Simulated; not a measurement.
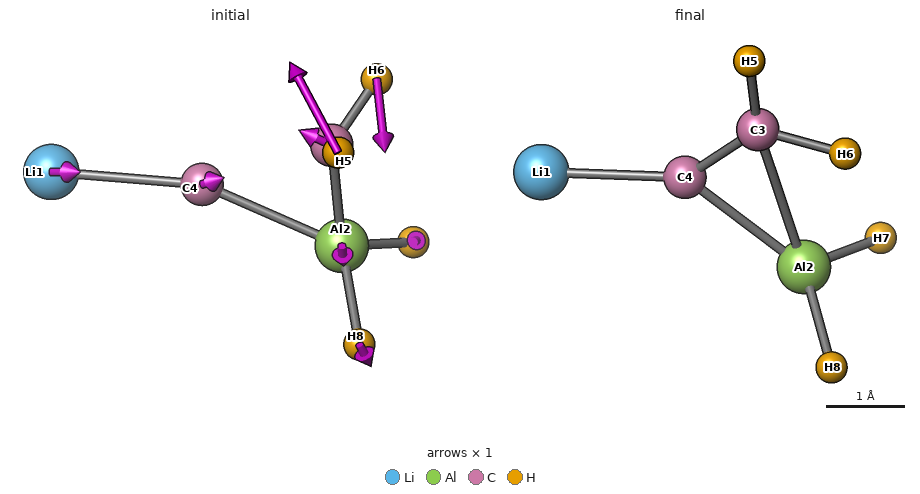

The structure of C$_{2}$H$_{4}$AlLi before (left) and after (right) a relaxation, at one scale. The purple arrows give the displacements, at their true length.

A ball-and-stick model, seen at a tilt.



Computed with an electronic-structure code, RKS PBE-D4/def2-SVP. Set-up: force threshold 0.03 eV/Å; at most 250 steps.

What changed between the two?

Answer. H5 moves most after the best rigid fit: 1.37 Å. By element the largest moves are H 1.37 Å, Li 0.51 Å, C 0.49 Å, Al 0.42 Å. Near-neighbour distances that change, for instance: Li1–C3 3.919 → 3.100 Å, Al2–C3 1.529 → 2.226 Å, C3–C4 1.969 → 1.354 Å, Li1–C4 2.030 → 1.913 Å. New bonds form: C3–C4 (1.97 → 1.35 Å). Bond angles that change, for instance: Al2–C3–H5 116.3° → 169.8°, Al2–C3–H6 116.3° → 64.6°, C3–Al2–C4 67.1° → 37.0°. The energy falls by 7.156 eV in 23 accepted moves (24 points after the start). The largest force component goes from 14 to 0.016 eV/Å. The line search rejected the trial step at point 17 of the run, counted from 0.

Timing: the run behind this (8 atoms in its input) took 14 s (wall time) on 2 threads of AMD EPYC 9B45. Command: `dft run in.yaml --threads 2 --pin off --events-out ev --progress --plain --max-ram 4352MiB`. The host was shared with other jobs. The program was a development build.
